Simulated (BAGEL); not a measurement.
# C2F3N (cyanotrifluoromethane) at B3LYP/cc-pVDZ (density fitting with qzvpp-jkfit)

Aim: the energy change on altering one bond length of C2F3N (cyanotrifluoromethane) at B3LYP/cc-pVDZ (density fitting with qzvpp-jkfit), from 2 runs. 

Program for the calculation: BAGEL 1.2.2.

3 further runs of the same task are left out: 2 that didn't finish, 1 set aside as unsound or not needed.

## (1) Starting point

The species is C2F3N (6 atoms), meant as a singlet with charge 0. As SMILES, `N#CC(F)(F)F`. The shape is that of a PBE0-D4/def2-TZVP optimisation.

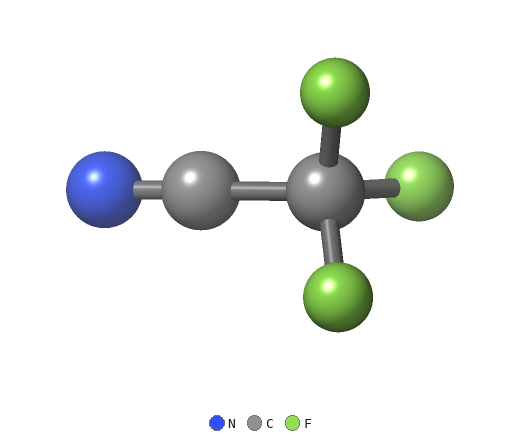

The structure, seen from a chosen angle (nitrogen blue, carbon grey, fluorine green).

## (2) A single-point energy at B3LYP/cc-pVDZ (density fitting with qzvpp-jkfit)

dft.json

```json
{ "bagel": [

{
  "title": "molecule",
  "basis": "cc-pvdz.json",
  "df_basis": "qzvpp-jkfit",
  "angstrom": "true",
  "geometry": [
    { "atom": "N", "xyz": [    1.022100,   -1.705100,    0.893500 ] },
    { "atom": "C", "xyz": [    0.486200,   -0.810600,    0.417800 ] },
    { "atom": "C", "xyz": [   -0.206400,    0.345600,   -0.197200 ] },
    { "atom": "F", "xyz": [   -1.316000,   -0.055800,   -0.802300 ] },
    { "atom": "F", "xyz": [    0.581500,    0.927000,   -1.091500 ] },
    { "atom": "F", "xyz": [   -0.525200,    1.234800,    0.733600 ] }
  ]
},
{ "title": "ks", "xc_func": "b3lyp" },
{ "title": "print", "file": "orbitals.molden", "orbitals": "true" }

]}
```

The basis set cc-pVDZ is read from a file made from the Basis Set Exchange's data (not shown).

Run with:

```
$ BAGEL_NUM_THREADS=1 BAGEL dft.json > dft.out
```

The program printed:

```text
* using 1 threads per process

  ===============================================================
  ===============================================================

  *** Geometry ***

  { "atom" : "N", "xyz" : [      1.931489,     -3.222172,      1.688470 ] },
  { "atom" : "C", "xyz" : [      0.918785,     -1.531812,      0.789528 ] },
  { "atom" : "C", "xyz" : [     -0.390039,      0.653089,     -0.372654 ] },
  { "atom" : "F", "xyz" : [     -2.486880,     -0.105447,     -1.516127 ] },
  { "atom" : "F", "xyz" : [      1.098876,      1.751776,     -2.062636 ] },
  { "atom" : "F", "xyz" : [     -0.992484,      2.333434,      1.386303 ] },

  Number of auxiliary basis functions:      458

  Since a DF basis is specified, we compute 2- and 3-index integrals:
    o Being stored without compression. Storage requirement is 0.026 GB

  Number of basis functions:       84
  Number of electrons      :       46

    * METHOD: MOLECULE                             0.21

  *** Kohn-Sham DFT ***

    * Removing 10858 points whose weight is below 1.00e-10
    * Grid points: 78578

  === Nuclear Repulsion ===
   232.2706488272

       - DIIS with orbital gradients will be used.

  === KS iteration (b3lyp / cc-pvdz.json) ===
      0       -381.43659674          0.12462908           0.30
      1       -209.38289843          0.15940570           0.30
      2       -281.82889706          0.18228186           0.30
      3       -396.48496709          0.11521658           0.29
      4       -401.45223369          0.12025168           0.28
      5       -400.33752676          0.12142977           0.28
      6       -403.58342713          0.11338534           0.29
      7       -211.82669026          0.16921445           0.29
      8       -420.13700888          0.10210580           0.28
      9       -401.93548302          0.11782995           0.29
     10       -402.28729620          0.11773639           0.29
     11       -403.10340051          0.11778704           0.29
     12       -403.54882371          0.11560353           0.29
     13       -222.74419465          0.19832493           0.28
     14       -427.53236966          0.06511683           0.29
     15       -430.14356021          0.02318989           0.29
     16       -429.66149374          0.03469261           0.28
     17       -430.42005907          0.01020554           0.28
     18       -430.45678624          0.00622001           0.28
     19       -430.47142342          0.00246708           0.28
     20       -430.47530777          0.00081081           0.28
     21       -430.47561849          0.00033558           0.28
     22       -430.47567560          0.00002042           0.28
     23       -430.47567575          0.00001417           0.28
     24       -430.47567591          0.00000124           0.29
     25       -430.47567591          0.00000056           0.29
     26       -430.47567591          0.00000043           0.28
     27       -430.47567591          0.00000030           0.29
     28       -430.47567591          0.00000003           0.29
     29       -430.47567591          0.00000002           0.28
     30       -430.47567591          0.00000000           0.29
    * SCF iteration converged.

    * Permanent dipole moment:
           (    0.242102,    -0.404046,     0.215021) a.u.

    * METHOD: KS                                   9.32

    * METHOD: PRINT                                0.02

  ===============================================================
```

It took 9.9 s on 1 thread of Arm Neoverse V1, shared host; peak memory 0.34 GiB.

## (3) The distorted shape, same level

input.json

```json
{ "bagel" : [

{
  "title" : "molecule",
  "basis" : "cc-pvdz.json",
  "df_basis" : "qzvpp-jkfit",
  "angstrom" : true,
  "geometry" : [
    { "atom" : "N", "xyz" : [    0.391786,   -2.170216,    1.608934 ] },
    { "atom" : "C", "xyz" : [   -0.144114,   -1.275716,    1.133234 ] },
    { "atom" : "C", "xyz" : [   -0.836714,   -0.119516,    0.518234 ] },
    { "atom" : "F", "xyz" : [   -1.946314,   -0.520916,   -0.086866 ] },
    { "atom" : "F", "xyz" : [    0.581500,    0.927000,   -1.091500 ] },
    { "atom" : "F", "xyz" : [   -1.155514,    0.769684,    1.449034 ] }
  ]
},
{
  "title" : "ks",
  "xc_func" : "b3lyp"
},
{
  "title" : "print",
  "file" : "orbitals.molden",
  "orbitals" : true
}

]}
```

The basis set cc-pVDZ is read from a file made from the Basis Set Exchange's data (not shown).

Run with:

```
$ BAGEL_NUM_THREADS=1 BAGEL input.json > input.out
```

The program printed:

```text
* using 1 threads per process

  ===============================================================
  ===============================================================

  *** Geometry ***

  { "atom" : "N", "xyz" : [      0.740368,     -4.101114,      3.040445 ] },
  { "atom" : "C", "xyz" : [     -0.272336,     -2.410754,      2.141502 ] },
  { "atom" : "C", "xyz" : [     -1.581160,     -0.225853,      0.979320 ] },
  { "atom" : "F", "xyz" : [     -3.678000,     -0.984389,     -0.164153 ] },
  { "atom" : "F", "xyz" : [      1.098876,      1.751776,     -2.062636 ] },
  { "atom" : "F", "xyz" : [     -2.183605,      1.454492,      2.738277 ] },

  Number of auxiliary basis functions:      458

  Since a DF basis is specified, we compute 2- and 3-index integrals:
    o Being stored without compression. Storage requirement is 0.026 GB

  Number of basis functions:       84
  Number of electrons      :       46

    * METHOD: MOLECULE                             0.21

  *** Kohn-Sham DFT ***

    * Removing 9666 points whose weight is below 1.00e-10
    * Grid points: 79770

  === Nuclear Repulsion ===
   205.3271894413

       - DIIS with orbital gradients will be used.

  === KS iteration (b3lyp / cc-pvdz.json) ===
      0       -386.91077440          0.13130839           0.30
      1       -219.77578774          0.16046565           0.29
      2       -285.48333974          0.17509616           0.29
      3       -400.49942337          0.10263967           0.29
      4       -409.45985102          0.11171974           0.29
      5       -413.24233459          0.11620176           0.29
      6       -414.82760247          0.11148611           0.29
      7       -232.02490294          0.19166662           0.29
      8       -429.46480624          0.03387692           0.30
      9       -416.31711058          0.06057144           0.29
[... 21 lines of this table left out ...]
     31       -430.31269512          0.00000002           0.29
     32       -430.31269512          0.00000002           0.29
     33       -430.31269512          0.00000001           0.29
     34       -430.31269512          0.00000000           0.29
    * SCF iteration converged.

    * Permanent dipole moment:
           (    0.952589,     0.265962,    -0.713863) a.u.

    * METHOD: KS                                  10.53

    * METHOD: PRINT                                0.02

  ===============================================================
```

It took 11 s on 1 thread of Arm Neoverse V1, shared host; peak memory 0.34 GiB.

## (4) Summary of results

At B3LYP/cc-pVDZ (density fitting with qzvpp-jkfit):

```
                                                         quantity          value
                                        first shape: total energy  -430.47568 Eh
                                       first shape: dipole moment         1.32 D
                                         first shape: HOMO energy      -10.58 eV
                                         first shape: LUMO energy       -0.68 eV
                                       first shape: HOMO–LUMO gap        9.90 eV
                                    distorted shape: total energy  -430.31270 Eh
                                   distorted shape: dipole moment         3.10 D
                                     distorted shape: HOMO energy       -9.02 eV
                                     distorted shape: LUMO energy       -5.73 eV
                                   distorted shape: HOMO–LUMO gap        3.29 eV
energy change with the C3–F5 bond stretched from 1.326 to 2.387 Å       4.435 eV
```

One bond (distorted shape) is far stretched, which a spin-restricted single reference describes badly; a broken-symmetry solution may lie lower. With the C3–F5 bond stretched from 1.326 to 2.387 Å the energy rises by 4.43 eV (428 kJ/mol). The first shape isn't relaxed at this level, so the change isn't measured from a minimum. A restricted reference can't describe the breaking bond well at this length.
